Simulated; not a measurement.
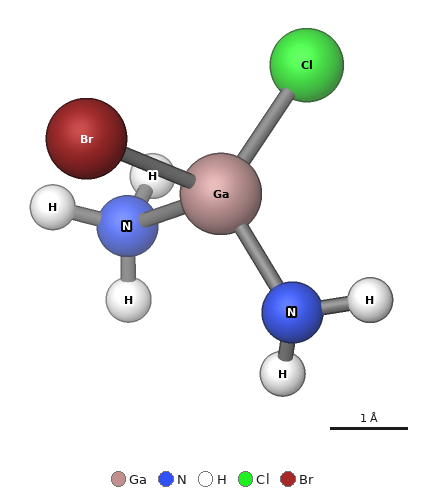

Figure 1. The starting structure (ball-and-stick view, seen at a tilt). Sticks mark near contacts. Bond lengths as drawn: Br–Ga 2.35 Å, Cl–Ga 2.21 Å, Ga–N 1.86 to 2.13 Å and H–N 1.03 Å.

## Run report: GaN₂H₅BrCl, molecular dynamics (part 1 of 3)

GaN₂H₅BrCl, computed with RKS PBE/def2-SVP.

It belongs to a series of runs on one base structure; here: dynamics from the highest image of the converged band.

### The input
```yaml
crystal:
  periodic: [false, false, false]
  atoms:
    - { symbol: Ga, position_ang: [0.024884, 0.87476, 0.042445] }
    - { symbol: "N", position_ang: [-0.083737, -0.013636, 1.970306] }
    - { symbol: H, position_ang: [-0.909187, -0.631093, 1.934804] }
    - { symbol: H, position_ang: [0.723883, -0.562338, 2.295559] }
    - { symbol: "N", position_ang: [1.65811, 0.436639, -0.740024] }
    - { symbol: H, position_ang: [2.23617, -0.214536, -0.195578] }
    - { symbol: H, position_ang: [1.546979, 0.025397, -1.674825] }
    - { symbol: Cl, position_ang: [-1.81875, -0.057829, -0.750177] }
    - { symbol: Br, position_ang: [-0.300987, 3.085041, 0.763194] }
    - { symbol: H, position_ang: [-0.270266, 0.736895, 2.652498] }
basis:
  gaussian: { orbitals: def2-SVP }
hamiltonian:
  xc: pbe
md:
  timestep: 0.5
  n_steps: 200
  ensemble: nve
  temperature: 100.0
  initial_velocities: maxwell_boltzmann
  seed: 11966
```

Machine: 4 threads of Intel Xeon @ 2.50GHz (Skylake/Cascade Lake), 189 GiB of memory available, shared host.

Command:
```bash
dft run input.yaml --threads 4 --pin off --max-ram 5120MiB --backend cpu --events-out ev --progress --plain --runs-dir out
```

### Output
```
Engine: dft, x86_64-unknown-linux-gnu
Functional definition: PBE
  parameter kappa = 0.804
  parameter beta = 0.06672455060314922
  exchange = pbe_x(kappa = kappa, mu = beta*pi^2/3)
  correlation = pbe_c(beta = beta)
1529 factors; their error is unknown
mean field evaluation 1: about -137950.3092 eV, gradient 8.6e1 eV
mean field evaluation 2: about -137893.2003 eV, gradient 1.6e2 eV
mean field evaluation 4: about -137963.9097 eV, gradient 1.6e1 eV
mean field evaluation 8: about -137964.4195 eV, gradient 2.3e-1 eV
mean field evaluation 16: about -137964.3067 eV, gradient 1.9e-3 eV
mean field -137964.30670664 eV, -5070.0947559031 hartree, gradient 2.5e-5 eV, S^2 0.000000; 0 other end points of the search recorded, 0 dependent functions left out
the calculation of the forces begins
reference -137964.30674714 eV, -5070.0947573917 hartree; 51, 51 occupied and 84, 84 virtual orbitals, 1529 factors
md step     0: t =     0.00 fs  T =   100.0 K  F+E_penalty+E_count = -137964.30670664 eV  E_kin = 0.103408 eV  conserved = -137964.20329864 eV  (29 SCF iters)
these checks for a lower state are left out or cut short: starts, cluster_reference, orbital_swaps, neighbouring_geometries, increment
1529 factors; their error is unknown
mean field -137964.30313071 eV, -5070.0946244903 hartree, gradient 2.2e-5 eV, S^2 0.000000; 0 other end points of the search recorded, 0 dependent functions left out
the calculation of the forces begins
reference -137964.30317122 eV, -5070.0946259787 hartree; 51, 51 occupied and 84, 84 virtual orbitals, 1529 factors
md step     1: t =     0.50 fs  T =    96.6 K  F+E_penalty+E_count = -137964.30313071 eV  E_kin = 0.099933 eV  conserved = -137964.20319800 eV  (30 SCF iters)
[... from here on the SCF iterations and repeated set-up lines of each step are left out, up to the last step ...]
md step     2: t =     1.00 fs  T =    87.9 K  F+E_penalty+E_count = -137964.29384024 eV  E_kin = 0.090873 eV  conserved = -137964.20296674 eV  (30 SCF iters)
md step     3: t =     1.50 fs  T =    77.1 K  F+E_penalty+E_count = -137964.28239601 eV  E_kin = 0.079696 eV  conserved = -137964.20269954 eV  (30 SCF iters)
md step     4: t =     2.00 fs  T =    68.1 K  F+E_penalty+E_count = -137964.27294286 eV  E_kin = 0.070442 eV  conserved = -137964.20250036 eV  (30 SCF iters)
md step     5: t =     2.50 fs  T =    64.0 K  F+E_penalty+E_count = -137964.26858298 eV  E_kin = 0.066140 eV  conserved = -137964.20244310 eV  (30 SCF iters)
md step     6: t =     3.00 fs  T =    65.4 K  F+E_penalty+E_count = -137964.27021712 eV  E_kin = 0.067673 eV  conserved = -137964.20254382 eV  (30 SCF iters)
md step     7: t =     3.50 fs  T =    71.1 K  F+E_penalty+E_count = -137964.27628657 eV  E_kin = 0.073530 eV  conserved = -137964.20275696 eV  (30 SCF iters)
md step     8: t =     4.00 fs  T =    77.8 K  F+E_penalty+E_count = -137964.28347974 eV  E_kin = 0.080484 eV  conserved = -137964.20299580 eV  (30 SCF iters)
md step     9: t =     4.50 fs  T =    82.1 K  F+E_penalty+E_count = -137964.28808988 eV  E_kin = 0.084924 eV  conserved = -137964.20316564 eV  (30 SCF iters)
md step    10: t =     5.00 fs  T =    81.5 K  F+E_penalty+E_count = -137964.28750561 eV  E_kin = 0.084310 eV  conserved = -137964.20319577 eV  (30 SCF iters)
md step    11: t =     5.50 fs  T =    75.7 K  F+E_penalty+E_count = -137964.28131693 eV  E_kin = 0.078252 eV  conserved = -137964.20306503 eV  (30 SCF iters)
md step    12: t =     6.00 fs  T =    66.5 K  F+E_penalty+E_count = -137964.27162716 eV  E_kin = 0.068811 eV  conserved = -137964.20281641 eV  (30 SCF iters)
md step    13: t =     6.50 fs  T =    57.8 K  F+E_penalty+E_count = -137964.26234487 eV  E_kin = 0.059792 eV  conserved = -137964.20255332 eV  (30 SCF iters)
md step    14: t =     7.00 fs  T =    53.3 K  F+E_penalty+E_count = -137964.25756108 eV  E_kin = 0.055160 eV  conserved = -137964.20240071 eV  (30 SCF iters)
md step    15: t =     7.50 fs  T =    55.3 K  F+E_penalty+E_count = -137964.25962888 eV  E_kin = 0.057189 eV  conserved = -137964.20244038 eV  (30 SCF iters)
md step    16: t =     8.00 fs  T =    63.1 K  F+E_penalty+E_count = -137964.26792662 eV  E_kin = 0.065267 eV  conserved = -137964.20265982 eV  (30 SCF iters)
md step    17: t =     8.50 fs  T =    73.6 K  F+E_penalty+E_count = -137964.27905709 eV  E_kin = 0.076101 eV  conserved = -137964.20295590 eV  (30 SCF iters)
md step    18: t =     9.00 fs  T =    82.4 K  F+E_penalty+E_count = -137964.28841452 eV  E_kin = 0.085220 eV  conserved = -137964.20319497 eV  (30 SCF iters)
md step    19: t =     9.50 fs  T =    86.0 K  F+E_penalty+E_count = -137964.29224549 eV  E_kin = 0.088966 eV  conserved = -137964.20327945 eV  (30 SCF iters)
md step    20: t =    10.00 fs  T =    83.2 K  F+E_penalty+E_count = -137964.28917863 eV  E_kin = 0.085993 eV  conserved = -137964.20318533 eV  (30 SCF iters)
md step    21: t =    10.50 fs  T =    75.1 K  F+E_penalty+E_count = -137964.28062657 eV  E_kin = 0.077665 eV  conserved = -137964.20296114 eV  (30 SCF iters)
md step    22: t =    11.00 fs  T =    65.1 K  F+E_penalty+E_count = -137964.27004844 eV  E_kin = 0.067347 eV  conserved = -137964.20270183 eV  (30 SCF iters)
md step    23: t =    11.50 fs  T =    57.0 K  F+E_penalty+E_count = -137964.26147221 eV  E_kin = 0.058962 eV  conserved = -137964.20251045 eV  (30 SCF iters)
md step    24: t =    12.00 fs  T =    53.6 K  F+E_penalty+E_count = -137964.25788130 eV  E_kin = 0.055422 eV  conserved = -137964.20245908 eV  (30 SCF iters)
md step    25: t =    12.50 fs  T =    55.6 K  F+E_penalty+E_count = -137964.26008261 eV  E_kin = 0.057521 eV  conserved = -137964.20256210 eV  (30 SCF iters)
md step    26: t =    13.00 fs  T =    61.6 K  F+E_penalty+E_count = -137964.26647478 eV  E_kin = 0.063701 eV  conserved = -137964.20277338 eV  (30 SCF iters)
md step    27: t =    13.50 fs  T =    68.4 K  F+E_penalty+E_count = -137964.27376379 eV  E_kin = 0.070756 eV  conserved = -137964.20300748 eV  (30 SCF iters)
md step    28: t =    14.00 fs  T =    72.7 K  F+E_penalty+E_count = -137964.27830236 eV  E_kin = 0.075130 eV  conserved = -137964.20317258 eV  (30 SCF iters)
md step    29: t =    14.50 fs  T =    71.9 K  F+E_penalty+E_count = -137964.27753890 eV  E_kin = 0.074338 eV  conserved = -137964.20320109 eV  (30 SCF iters)
md step    30: t =    15.00 fs  T =    65.8 K  F+E_penalty+E_count = -137964.27108027 eV  E_kin = 0.068008 eV  conserved = -137964.20307259 eV  (30 SCF iters)
md step    31: t =    15.50 fs  T =    56.3 K  F+E_penalty+E_count = -137964.26099451 eV  E_kin = 0.058167 eV  conserved = -137964.20282725 eV  (30 SCF iters)
md step    32: t =    16.00 fs  T =    47.0 K  F+E_penalty+E_count = -137964.25115173 eV  E_kin = 0.048590 eV  conserved = -137964.20256179 eV  (30 SCF iters)
md step    33: t =    16.50 fs  T =    41.9 K  F+E_penalty+E_count = -137964.24569756 eV  E_kin = 0.043302 eV  conserved = -137964.20239577 eV  (30 SCF iters)
md step    34: t =    17.00 fs  T =    43.3 K  F+E_penalty+E_count = -137964.24720614 eV  E_kin = 0.044794 eV  conserved = -137964.20241223 eV  (30 SCF iters)
md step    35: t =    17.50 fs  T =    51.1 K  F+E_penalty+E_count = -137964.25541484 eV  E_kin = 0.052807 eV  conserved = -137964.20260827 eV  (30 SCF iters)
md step    36: t =    18.00 fs  T =    62.3 K  F+E_penalty+E_count = -137964.26727888 eV  E_kin = 0.064386 eV  conserved = -137964.20289285 eV  (30 SCF iters)
md step    37: t =    18.50 fs  T =    72.7 K  F+E_penalty+E_count = -137964.27836147 eV  E_kin = 0.075223 eV  conserved = -137964.20313817 eV  (30 SCF iters)
md step    38: t =    19.00 fs  T =    78.9 K  F+E_penalty+E_count = -137964.28480275 eV  E_kin = 0.081559 eV  conserved = -137964.20324393 eV  (30 SCF iters)
md step    39: t =    19.50 fs  T =    79.0 K  F+E_penalty+E_count = -137964.28488982 eV  E_kin = 0.081713 eV  conserved = -137964.20317704 eV  (30 SCF iters)
md step    40: t =    20.00 fs  T =    74.1 K  F+E_penalty+E_count = -137964.27959814 eV  E_kin = 0.076622 eV  conserved = -137964.20297579 eV  (30 SCF iters)
md step    41: t =    20.50 fs  T =    67.0 K  F+E_penalty+E_count = -137964.27201357 eV  E_kin = 0.069285 eV  conserved = -137964.20272824 eV  (30 SCF iters)
md step    42: t =    21.00 fs  T =    61.3 K  F+E_penalty+E_count = -137964.26596343 eV  E_kin = 0.063427 eV  conserved = -137964.20253643 eV  (30 SCF iters)
md step    43: t =    21.50 fs  T =    59.9 K  F+E_penalty+E_count = -137964.26442332 eV  E_kin = 0.061947 eV  conserved = -137964.20247668 eV  (31 SCF iters)
md step    44: t =    22.00 fs  T =    63.6 K  F+E_penalty+E_count = -137964.26832298 eV  E_kin = 0.065753 eV  conserved = -137964.20257026 eV  (31 SCF iters)
md step    45: t =    22.50 fs  T =    71.0 K  F+E_penalty+E_count = -137964.27620969 eV  E_kin = 0.073433 eV  conserved = -137964.20277700 eV  (30 SCF iters)
md step    46: t =    23.00 fs  T =    79.2 K  F+E_penalty+E_count = -137964.28487043 eV  E_kin = 0.081856 eV  conserved = -137964.20301411 eV  (30 SCF iters)
md step    47: t =    23.50 fs  T =    84.6 K  F+E_penalty+E_count = -137964.29062766 eV  E_kin = 0.087439 eV  conserved = -137964.20318849 eV  (30 SCF iters)
md step    48: t =    24.00 fs  T =    84.7 K  F+E_penalty+E_count = -137964.29080337 eV  E_kin = 0.087575 eV  conserved = -137964.20322876 eV  (29 SCF iters)
md step    49: t =    24.50 fs  T =    79.0 K  F+E_penalty+E_count = -137964.28483834 eV  E_kin = 0.081729 eV  conserved = -137964.20310970 eV  (30 SCF iters)
md step    50: t =    25.00 fs  T =    69.4 K  F+E_penalty+E_count = -137964.27466893 eV  E_kin = 0.071802 eV  conserved = -137964.20286690 eV  (30 SCF iters)
md step    51: t =    25.50 fs  T =    59.5 K  F+E_penalty+E_count = -137964.26413653 eV  E_kin = 0.061542 eV  conserved = -137964.20259495 eV  (30 SCF iters)
md step    52: t =    26.00 fs  T =    53.3 K  F+E_penalty+E_count = -137964.25749629 eV  E_kin = 0.055082 eV  conserved = -137964.20241458 eV  (30 SCF iters)
md step    53: t =    26.50 fs  T =    53.3 K  F+E_penalty+E_count = -137964.25755000 eV  E_kin = 0.055136 eV  conserved = -137964.20241410 eV  (30 SCF iters)
md step    54: t =    27.00 fs  T =    59.7 K  F+E_penalty+E_count = -137964.26430138 eV  E_kin = 0.061705 eV  conserved = -137964.20259686 eV  (30 SCF iters)
md step    55: t =    27.50 fs  T =    69.7 K  F+E_penalty+E_count = -137964.27491415 eV  E_kin = 0.072038 eV  conserved = -137964.20287565 eV  (30 SCF iters)
md step    56: t =    28.00 fs  T =    79.2 K  F+E_penalty+E_count = -137964.28504584 eV  E_kin = 0.081924 eV  conserved = -137964.20312145 eV  (30 SCF iters)
md step    57: t =    28.50 fs  T =    84.7 K  F+E_penalty+E_count = -137964.29083248 eV  E_kin = 0.087603 eV  conserved = -137964.20322992 eV  (30 SCF iters)
md step    58: t =    29.00 fs  T =    84.5 K  F+E_penalty+E_count = -137964.29051873 eV  E_kin = 0.087354 eV  conserved = -137964.20316447 eV  (30 SCF iters)
md step    59: t =    29.50 fs  T =    79.4 K  F+E_penalty+E_count = -137964.28505215 eV  E_kin = 0.082089 eV  conserved = -137964.20296294 eV  (29 SCF iters)
md step    60: t =    30.00 fs  T =    72.3 K  F+E_penalty+E_count = -137964.27751418 eV  E_kin = 0.074799 eV  conserved = -137964.20271558 eV  (30 SCF iters)
md step    61: t =    30.50 fs  T =    66.9 K  F+E_penalty+E_count = -137964.27172128 eV  E_kin = 0.069194 eV  conserved = -137964.20252689 eV  (30 SCF iters)
md step    62: t =    31.00 fs  T =    65.9 K  F+E_penalty+E_count = -137964.27059590 eV  E_kin = 0.068122 eV  conserved = -137964.20247371 eV  (30 SCF iters)
md step    63: t =    31.50 fs  T =    70.0 K  F+E_penalty+E_count = -137964.27496482 eV  E_kin = 0.072390 eV  conserved = -137964.20257514 eV  (30 SCF iters)
md step    64: t =    32.00 fs  T =    77.8 K  F+E_penalty+E_count = -137964.28325365 eV  E_kin = 0.080466 eV  conserved = -137964.20278765 eV  (30 SCF iters)
md step    65: t =    32.50 fs  T =    86.2 K  F+E_penalty+E_count = -137964.29215854 eV  E_kin = 0.089132 eV  conserved = -137964.20302620 eV  (30 SCF iters)
md step    66: t =    33.00 fs  T =    91.7 K  F+E_penalty+E_count = -137964.29797417 eV  E_kin = 0.094776 eV  conserved = -137964.20319845 eV  (30 SCF iters)
md step    67: t =    33.50 fs  T =    91.7 K  F+E_penalty+E_count = -137964.29804654 eV  E_kin = 0.094810 eV  conserved = -137964.20323632 eV  (30 SCF iters)
md step    68: t =    34.00 fs  T =    85.8 K  F+E_penalty+E_count = -137964.29184186 eV  E_kin = 0.088723 eV  conserved = -137964.20311885 eV  (30 SCF iters)
md step    69: t =    34.50 fs  T =    75.8 K  F+E_penalty+E_count = -137964.28126585 eV  E_kin = 0.078383 eV  conserved = -137964.20288276 eV  (31 SCF iters)
md step    70: t =    35.00 fs  T =    65.2 K  F+E_penalty+E_count = -137964.27005937 eV  E_kin = 0.067441 eV  conserved = -137964.20261867 eV  (31 SCF iters)
md step    71: t =    35.50 fs  T =    57.9 K  F+E_penalty+E_count = -137964.26236473 eV  E_kin = 0.059924 eV  conserved = -137964.20244056 eV  (31 SCF iters)
md step    72: t =    36.00 fs  T =    56.6 K  F+E_penalty+E_count = -137964.26095909 eV  E_kin = 0.058527 eV  conserved = -137964.20243208 eV  (31 SCF iters)
md step    73: t =    36.50 fs  T =    61.3 K  F+E_penalty+E_count = -137964.26597830 eV  E_kin = 0.063380 eV  conserved = -137964.20259846 eV  (31 SCF iters)
md step    74: t =    37.00 fs  T =    69.6 K  F+E_penalty+E_count = -137964.27484677 eV  E_kin = 0.071987 eV  conserved = -137964.20285955 eV  (31 SCF iters)
md step    75: t =    37.50 fs  T =    77.8 K  F+E_penalty+E_count = -137964.28350154 eV  E_kin = 0.080407 eV  conserved = -137964.20309417 eV  (31 SCF iters)
md step    76: t =    38.00 fs  T =    82.3 K  F+E_penalty+E_count = -137964.28826187 eV  E_kin = 0.085061 eV  conserved = -137964.20320058 eV  (31 SCF iters)
md step    77: t =    38.50 fs  T =    81.5 K  F+E_penalty+E_count = -137964.28741640 eV  E_kin = 0.084277 eV  conserved = -137964.20313947 eV  (31 SCF iters)
md step    78: t =    39.00 fs  T =    76.3 K  F+E_penalty+E_count = -137964.28185496 eV  E_kin = 0.078912 eV  conserved = -137964.20294343 eV  (30 SCF iters)
md step    79: t =    39.50 fs  T =    69.5 K  F+E_penalty+E_count = -137964.27457679 eV  E_kin = 0.071878 eV  conserved = -137964.20269857 eV  (31 SCF iters)
md step    80: t =    40.00 fs  T =    64.6 K  F+E_penalty+E_count = -137964.26935562 eV  E_kin = 0.066847 eV  conserved = -137964.20250826 eV  (31 SCF iters)
md step    81: t =    40.50 fs  T =    64.5 K  F+E_penalty+E_count = -137964.26913075 eV  E_kin = 0.066680 eV  conserved = -137964.20245119 eV  (31 SCF iters)
md step    82: t =    41.00 fs  T =    69.9 K  F+E_penalty+E_count = -137964.27478050 eV  E_kin = 0.072231 eV  conserved = -137964.20254985 eV  (31 SCF iters)
md step    83: t =    41.50 fs  T =    79.3 K  F+E_penalty+E_count = -137964.28476806 eV  E_kin = 0.082004 eV  conserved = -137964.20276378 eV  (31 SCF iters)
md step    84: t =    42.00 fs  T =    89.7 K  F+E_penalty+E_count = -137964.29576771 eV  E_kin = 0.092758 eV  conserved = -137964.20300923 eV  (30 SCF iters)
md step    85: t =    42.50 fs  T =    97.5 K  F+E_penalty+E_count = -137964.30397165 eV  E_kin = 0.100778 eV  conserved = -137964.20319338 eV  (29 SCF iters)
md step    86: t =    43.00 fs  T =    99.9 K  F+E_penalty+E_count = -137964.30655125 eV  E_kin = 0.103305 eV  conserved = -137964.20324586 eV  (30 SCF iters)
md step    87: t =    43.50 fs  T =    96.3 K  F+E_penalty+E_count = -137964.30276079 eV  E_kin = 0.099619 eV  conserved = -137964.20314163 eV  (30 SCF iters)
md step    88: t =    44.00 fs  T =    88.4 K  F+E_penalty+E_count = -137964.29431060 eV  E_kin = 0.091396 eV  conserved = -137964.20291447 eV  (30 SCF iters)
md step    89: t =    44.50 fs  T =    79.5 K  F+E_penalty+E_count = -137964.28481545 eV  E_kin = 0.082163 eV  conserved = -137964.20265226 eV  (30 SCF iters)
md step    90: t =    45.00 fs  T =    73.4 K  F+E_penalty+E_count = -137964.27839849 eV  E_kin = 0.075929 eV  conserved = -137964.20246910 eV  (31 SCF iters)
md step    91: t =    45.50 fs  T =    73.0 K  F+E_penalty+E_count = -137964.27791818 eV  E_kin = 0.075466 eV  conserved = -137964.20245249 eV  (30 SCF iters)
md step    92: t =    46.00 fs  T =    78.3 K  F+E_penalty+E_count = -137964.28363267 eV  E_kin = 0.081020 eV  conserved = -137964.20261299 eV  (30 SCF iters)
md step    93: t =    46.50 fs  T =    87.2 K  F+E_penalty+E_count = -137964.29304794 eV  E_kin = 0.090174 eV  conserved = -137964.20287434 eV  (30 SCF iters)
md step    94: t =    47.00 fs  T =    95.7 K  F+E_penalty+E_count = -137964.30209083 eV  E_kin = 0.098977 eV  conserved = -137964.20311376 eV  (30 SCF iters)
md step    95: t =    47.50 fs  T =   100.4 K  F+E_penalty+E_count = -137964.30700068 eV  E_kin = 0.103776 eV  conserved = -137964.20322446 eV  (30 SCF iters)
md step    96: t =    48.00 fs  T =    99.4 K  F+E_penalty+E_count = -137964.30599273 eV  E_kin = 0.102831 eV  conserved = -137964.20316201 eV  (30 SCF iters)
md step    97: t =    48.50 fs  T =    93.8 K  F+E_penalty+E_count = -137964.29996634 eV  E_kin = 0.097009 eV  conserved = -137964.20295762 eV  (30 SCF iters)
md step    98: t =    49.00 fs  T =    86.4 K  F+E_penalty+E_count = -137964.29203679 eV  E_kin = 0.089336 eV  conserved = -137964.20270033 eV  (29 SCF iters)
md step    99: t =    49.50 fs  T =    80.9 K  F+E_penalty+E_count = -137964.28615787 eV  E_kin = 0.083659 eV  conserved = -137964.20249872 eV  (29 SCF iters)
md step   100: t =    50.00 fs  T =    80.3 K  F+E_penalty+E_count = -137964.28543494 eV  E_kin = 0.082999 eV  conserved = -137964.20243563 eV  (30 SCF iters)
md step   101: t =    50.50 fs  T =    85.4 K  F+E_penalty+E_count = -137964.29083514 eV  E_kin = 0.088301 eV  conserved = -137964.20253427 eV  (29 SCF iters)
md step   102: t =    51.00 fs  T =    94.8 K  F+E_penalty+E_count = -137964.30081997 eV  E_kin = 0.098068 eV  conserved = -137964.20275169 eV  (29 SCF iters)
md step   103: t =    51.50 fs  T =   105.4 K  F+E_penalty+E_count = -137964.31200652 eV  E_kin = 0.109006 eV  conserved = -137964.20300072 eV  (29 SCF iters)
md step   104: t =    52.00 fs  T =   113.5 K  F+E_penalty+E_count = -137964.32052439 eV  E_kin = 0.117338 eV  conserved = -137964.20318666 eV  (29 SCF iters)
md step   105: t =    52.50 fs  T =   116.3 K  F+E_penalty+E_count = -137964.32350443 eV  E_kin = 0.120264 eV  conserved = -137964.20324022 eV  (29 SCF iters)
```

The PBE/def2-SVP dynamics run behind this (10 atoms in its input) needed 10 min on 4 threads of Intel Xeon at 2.5 GHz (Skylake/Cascade Lake). The machine was shared, so the time is rough. The program was a development build.
